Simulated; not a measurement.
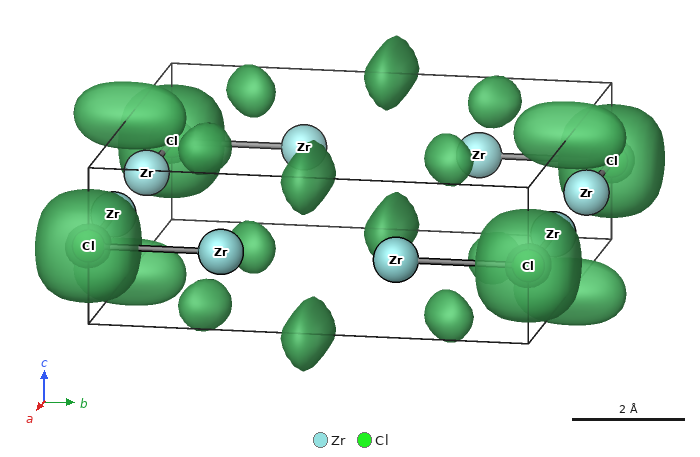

Zr4Cl. Isosurface of the ELF at 0.7 (green), seen slightly off an axis. Core shells and regions of very low density are left out. Sticks mark near contacts.

Space group P4/mmm; a structure generated by program, which may or may not match a known phase; computed without spin polarisation.

Theory: DFT PBE, scalar-relativistic, plane waves, PAW.

```cif
data_structure
_symmetry_space_group_name_H-M 'P 1'
_symmetry_Int_Tables_number 1
_cell_length_a 8.0304
_cell_length_b 8.0304
_cell_length_c 2.8848
_cell_angle_alpha 90.000
_cell_angle_beta 90.000
_cell_angle_gamma 90.000
_cell_volume 186.03
loop_
_atom_site_label
_atom_site_type_symbol
_atom_site_fract_x
_atom_site_fract_y
_atom_site_fract_z
_atom_site_occupancy
Zr1 Zr 0.69897 0.00000 0.50000 1
Zr2 Zr 0.30103 0.00000 0.50000 1
Zr3 Zr 0.00000 0.69897 0.50000 1
Zr4 Zr 0.00000 0.30103 0.50000 1
Cl1 Cl 0.00000 0.00000 0.50000 1
```

Question: Where are the electrons localised?

Answer: The ELF exceeds this value in one region wrapped around Cl (its valence shell) and six pockets between the atoms, centred on no nucleus (multi-centre or interstitial), counted in one cell of 5 atoms. Regions shared between cells count once.

Values along some short contacts:
Zr–Cl (2.42 Å): the ELF peaks at about 0.85 in the valence shell of Cl, 0.8 Å from its nucleus, and is about 0.20 at the midpoint (no localised pair shows between them). Zr–Zr (2.88 Å): the ELF is about 0.35 at the midpoint.

Cost: the PBE cell relaxation behind this (5 atoms in its input) needed 2.1 min on one thread of Intel Xeon Platinum 8488C (Sapphire Rapids), with a peak memory of 0.7 GiB. Command: `dft run input.yaml --threads 1 --pin off --max-ram 2560MiB --backend cpu --events-out ev --progress --plain --runs-dir out`. The host was shared with other jobs. The program was a development build.
